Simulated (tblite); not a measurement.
# Geometry relaxation of C₃H₁₂BN

The run: geometry relaxation of C₃H₁₂BN. Method and program: GFN2-xTB geometry optimisation, gas phase (tblite 0.8.0).

It belongs to a series of runs on one base structure; here: H on N replaced by C2H5.

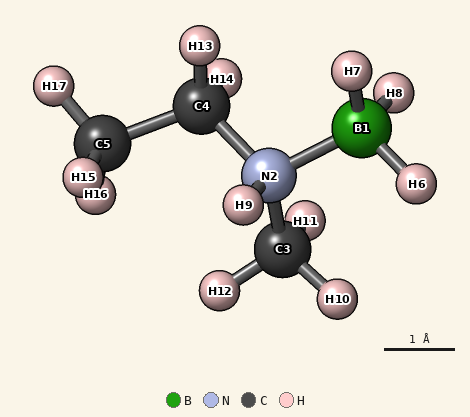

Figure 1. The structure as given in the input (ball-and-stick view, seen at a tilt; atoms are numbered from 1 in the order of the input).

## The input
```
{"job": {"kind": "relax", "xc": "GFN2-xTB", "basis": "xTB"}, "charge": 0, "multiplicity": 1}
B     -1.755700    -0.688200     0.365100
N     -0.415500     0.080900     0.401900
C     -0.550600     1.392100    -0.228200
C      0.649800    -0.724400    -0.243700
C      2.053900    -0.177500     0.033400
H     -2.620500    -0.050500     0.907300
H     -1.669300    -1.725500     0.933800
H     -2.086800    -0.884600    -0.759200
H     -0.164300     0.219100     1.421400
H     -1.406000     1.964900     0.225800
H     -0.746600     1.293100    -1.326600
H      0.345400     2.010400    -0.074000
H      0.635400    -1.769900     0.177800
H      0.488600    -0.800800    -1.337400
H      2.208100     0.004700     1.113900
H      2.213600     0.772500    -0.516100
H      2.813600    -0.904100    -0.323500
```

The first line tells a small driver script what to run in tblite; the rest is the geometry in Å.

Launched with:
```bash
OMP_NUM_THREADS=1 python <driver script> task.json out
```

## The program's output
```
step      E/eV     max force
  0    -454.22109    1.855
  1    -454.37333    0.958
  2    -454.44362    0.483
  3    -454.46537    0.343
  4    -454.47627    0.219
  5    -454.48130    0.134
  6    -454.48374    0.097
  7    -454.48531    0.108
  8    -454.48669    0.090
  9    -454.48751    0.063
 10    -454.48789    0.045
 11    -454.48808    0.037
 12    -454.48824    0.031
 13    -454.48840    0.027
 14    -454.48854    0.036
 15    -454.48867    0.038
 16    -454.48878    0.026
 17    -454.48886    0.018
 18    -454.48890    0.014
 19    -454.48893    0.014
 20    -454.48896    0.012
 21    -454.48899    0.014
 22    -454.48902    0.012
 23    -454.48904    0.012
 24    -454.48906    0.011
 25    -454.48907    0.009
```

## Trajectory as extended XYZ (Å, eV, eV/Å), 6 of the 26 frames kept, from step=0 to step=25
```
17
Properties=species:S:1:pos:R:3:forces:R:3 step=0 energy=-454.22109
B    -1.7557   -0.6882    0.3651   -1.7470  -0.6170   0.0920
N    -0.4155    0.0809    0.4019    1.2970   0.3080   0.4080
C    -0.5506    1.3921   -0.2282   -0.4270   0.8440  -0.1210
C     0.6498   -0.7244   -0.2437    0.4560  -0.6200   0.5530
C     2.0539   -0.1775    0.0334    0.3590   0.2930  -0.2970
H    -2.6205   -0.0505    0.9073    0.2040   0.2280   0.0600
H    -1.6693   -1.7255    0.9338    0.3440  -0.2270   0.1860
H    -2.0868   -0.8846   -0.7592    0.1540   0.0500  -0.3010
H    -0.1643    0.2191    1.4214   -0.2780  -0.2040  -1.3950
H    -1.4060    1.9649    0.2258    0.6670  -0.7560  -0.4310
H    -0.7466    1.2931   -1.3266    0.1240  -0.0720   1.0140
H     0.3454    2.0104   -0.0740   -0.0990  -0.1560  -0.1550
H     0.6354   -1.7699    0.1778   -0.3750   0.9460  -0.3600
H     0.4886   -0.8008   -1.3374   -0.1920   0.1500   0.6530
H     2.2081    0.0047    1.1139   -0.0450  -0.1490  -0.5850
H     2.2136    0.7725   -0.5161    0.0340  -0.5190   0.3810
H     2.8136   -0.9041   -0.3235   -0.4780   0.5000   0.2970
17
Properties=species:S:1:pos:R:3:forces:R:3 step=5 energy=-454.48130
B    -1.8314   -0.7248    0.3639    0.0420   0.0430  -0.0140
N    -0.3938    0.0837    0.3805   -0.0490  -0.0060   0.0730
C    -0.5355    1.4038   -0.2218   -0.0320   0.0530  -0.0510
C     0.6698   -0.7186   -0.2258   -0.0780  -0.0610  -0.0060
C     2.0634   -0.1696    0.0261    0.0390   0.0330   0.0020
H    -2.6182   -0.0207    0.9222    0.0520  -0.0120  -0.0140
H    -1.6436   -1.7471    0.9507    0.0150   0.0180  -0.0130
H    -2.0824   -0.8846   -0.7883   -0.0730  -0.0510  -0.0120
H    -0.1736    0.2084    1.3650   -0.0560  -0.0570   0.0490
H    -1.3882    1.9206    0.2164    0.0390  -0.0930   0.0670
H    -0.7425    1.2839   -1.2822    0.0300  -0.0200  -0.0670
H     0.3552    2.0199   -0.0882    0.0400  -0.0010  -0.0190
H     0.6006   -1.7313    0.1754   -0.0870   0.0350   0.0910
H     0.4711   -0.7877   -1.2938   -0.0490   0.0400  -0.1180
H     2.2132   -0.0017    1.0896    0.0660   0.0230   0.0610
H     2.2233    0.7636   -0.5052    0.0660   0.0530  -0.0100
H     2.8056   -0.8857   -0.3130    0.0340   0.0020  -0.0200
17
Properties=species:S:1:pos:R:3:forces:R:3 step=10 energy=-454.48789
B    -1.8303   -0.7237    0.3592    0.0210   0.0010  -0.0100
N    -0.3954    0.0850    0.3799   -0.0180  -0.0200  -0.0130
C    -0.5332    1.4041   -0.2255    0.0030  -0.0170   0.0160
C     0.6662   -0.7172   -0.2272    0.0150   0.0210   0.0160
C     2.0654   -0.1665    0.0264    0.0070  -0.0050  -0.0030
H    -2.6107   -0.0193    0.9217   -0.0020   0.0070   0.0000
H    -1.6389   -1.7438    0.9488    0.0070   0.0060  -0.0070
H    -2.0954   -0.8934   -0.7896   -0.0260  -0.0130   0.0100
H    -0.1860    0.1980    1.3689   -0.0320  -0.0050  -0.0110
H    -1.3841    1.9063    0.2272   -0.0050   0.0300  -0.0070
H    -0.7372    1.2806   -1.2877   -0.0050   0.0060   0.0090
H     0.3600    2.0183   -0.0938    0.0060  -0.0020  -0.0060
H     0.5830   -1.7231    0.1891    0.0130   0.0130  -0.0160
H     0.4624   -0.7808   -1.2990    0.0150  -0.0080   0.0420
H     2.2243    0.0008    1.0912    0.0010  -0.0030  -0.0110
H     2.2346    0.7682   -0.5032   -0.0020   0.0010   0.0060
H     2.8083   -0.8816   -0.3151    0.0030  -0.0120  -0.0160
17
Properties=species:S:1:pos:R:3:forces:R:3 step=15 energy=-454.48867
B    -1.8291   -0.7234    0.3569   -0.0330  -0.0180   0.0000
N    -0.3983    0.0841    0.3785    0.0190   0.0140  -0.0020
C    -0.5335    1.4040   -0.2244    0.0030   0.0080  -0.0080
C     0.6679   -0.7147   -0.2239    0.0040  -0.0070  -0.0090
C     2.0684   -0.1662    0.0261   -0.0100   0.0030   0.0040
H    -2.6085   -0.0184    0.9209   -0.0040   0.0010   0.0040
H    -1.6359   -1.7425    0.9472    0.0020  -0.0050   0.0040
H    -2.1046   -0.8984   -0.7884    0.0010   0.0010  -0.0050
H    -0.1974    0.1947    1.3689   -0.0100   0.0030   0.0100
H    -1.3828    1.9112    0.2270    0.0060   0.0100   0.0010
H    -0.7383    1.2817   -1.2863   -0.0100   0.0030  -0.0060
H     0.3618    2.0158   -0.0953    0.0040  -0.0050   0.0050
H     0.5851   -1.7209    0.1896    0.0140  -0.0080   0.0160
H     0.4650   -0.7813   -1.2943    0.0050   0.0010  -0.0180
H     2.2282    0.0002    1.0905    0.0190  -0.0070  -0.0010
H     2.2365    0.7696   -0.5020    0.0040  -0.0060   0.0020
H     2.8087   -0.8833   -0.3197   -0.0140   0.0140   0.0020
17
Properties=species:S:1:pos:R:3:forces:R:3 step=20 energy=-454.48896
B    -1.8327   -0.7256    0.3563    0.0050   0.0070   0.0020
N    -0.3990    0.0843    0.3775   -0.0120   0.0010   0.0000
C    -0.5331    1.4048   -0.2251   -0.0020   0.0030  -0.0030
C     0.6687   -0.7145   -0.2233   -0.0060   0.0010   0.0060
C     2.0685   -0.1655    0.0266    0.0070   0.0030  -0.0010
H    -2.6094   -0.0183    0.9216   -0.0050  -0.0100  -0.0010
H    -1.6351   -1.7434    0.9475   -0.0090  -0.0030   0.0000
H    -2.1084   -0.9004   -0.7889    0.0010   0.0000   0.0010
H    -0.2037    0.1941    1.3693    0.0050   0.0010  -0.0080
H    -1.3804    1.9152    0.2271    0.0090  -0.0040   0.0030
H    -0.7406    1.2832   -1.2868    0.0020   0.0040   0.0010
H     0.3638    2.0144   -0.0955    0.0010  -0.0050  -0.0060
H     0.5887   -1.7204    0.1925   -0.0010   0.0020   0.0030
H     0.4675   -0.7819   -1.2945    0.0010  -0.0040   0.0020
H     2.2335   -0.0017    1.0904    0.0010  -0.0020   0.0060
H     2.2377    0.7699   -0.5012   -0.0020   0.0100   0.0010
H     2.8070   -0.8821   -0.3220    0.0060  -0.0050  -0.0070
17
Properties=species:S:1:pos:R:3:forces:R:3 step=25 energy=-454.48907
B    -1.8338   -0.7260    0.3562    0.0000  -0.0040  -0.0030
N    -0.4006    0.0845    0.3764    0.0070  -0.0030   0.0030
C    -0.5329    1.4052   -0.2261    0.0020  -0.0030   0.0030
C     0.6688   -0.7140   -0.2221    0.0050  -0.0010  -0.0010
C     2.0694   -0.1646    0.0268   -0.0040  -0.0020   0.0000
H    -2.6123   -0.0214    0.9219   -0.0010   0.0040  -0.0010
H    -1.6377   -1.7444    0.9472    0.0020   0.0000  -0.0030
H    -2.1094   -0.9009   -0.7889    0.0000   0.0000  -0.0030
H    -0.2051    0.1946    1.3679    0.0020   0.0040   0.0060
H    -1.3773    1.9170    0.2289   -0.0040   0.0040   0.0010
H    -0.7418    1.2855   -1.2876   -0.0050  -0.0020  -0.0010
H     0.3659    2.0120   -0.0976    0.0060   0.0010  -0.0040
H     0.5898   -1.7191    0.1957   -0.0030   0.0000   0.0010
H     0.4689   -0.7835   -1.2934   -0.0010  -0.0040   0.0030
H     2.2370   -0.0035    1.0909   -0.0020  -0.0010  -0.0050
H     2.2375    0.7723   -0.4995   -0.0020  -0.0020   0.0060
H     2.8066   -0.8814   -0.3253   -0.0010   0.0080  -0.0030
```

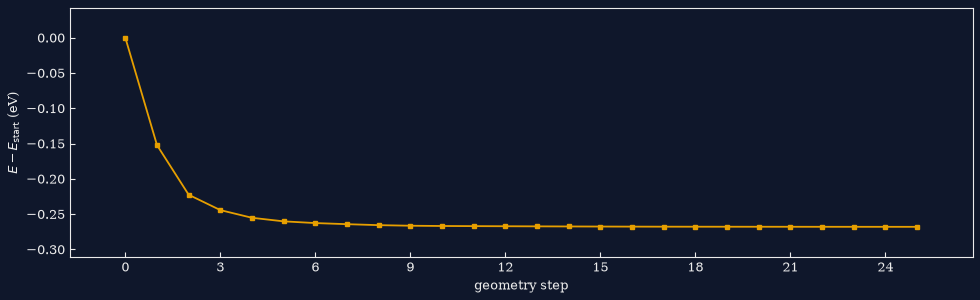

Figure 2. Progress of the relaxation, step by step (steps are counted from 0).

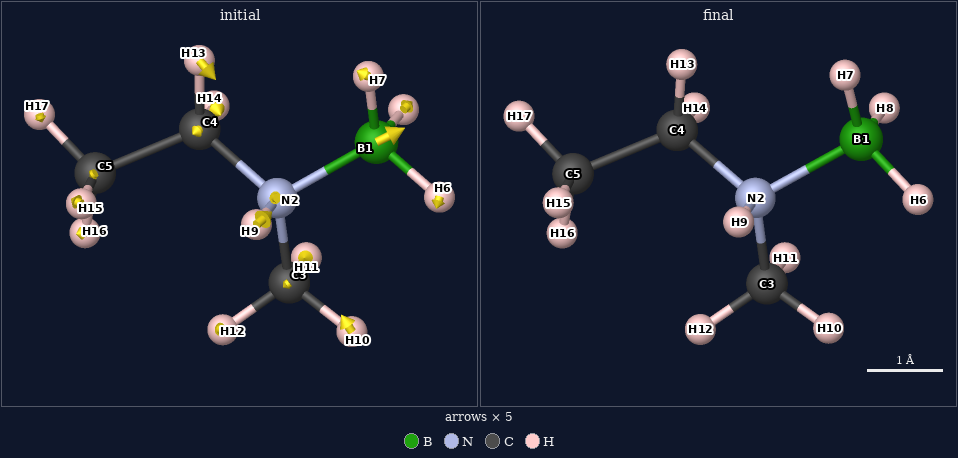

Figure 3. Before (left) and after (right) the relaxation, at one scale (ball-and-stick view, seen at a tilt). The yellow arrows give the displacements, magnified 5 times. B1 moves most after the best rigid fit: 0.087 Å. Largest moves by element: B 0.087 Å, H 0.072 Å, C 0.031 Å, N 0.030 Å. Distances before and after: B1–N2 1.546 → 1.647 Å, N2–H9 1.059 → 1.017 Å, C3–H10 1.125 → 1.087 Å, C3–H11 1.120 → 1.088 Å. Among the angles that change: N2–B1–H7 111.1° → 105.7°, H6–B1–H8 108.3° → 113.1°, H6–B1–H7 107.4° → 112.1°. Over 25 geometry steps the energy falls by 0.268 eV. Largest force component: 1.7 eV/Å at the start, 0.008 eV/Å at the end. (Atoms are counted from 1 in the order of the input.)

## Key numbers

```json
{"quantity": "outcome", "value": "converged"}
{"quantity": "total energy", "value": "−454.4891 eV"}
{"quantity": "hardware", "value": "1 CPU thread, shared host"}
{"quantity": "peak memory", "value": "0.18 GiB"}
```

The GFN2-xTB geometry optimisation behind this (17 atoms in its input) took 0.1 s on one thread of Arm Neoverse V1. The machine was shared with other jobs, which can slow a run.
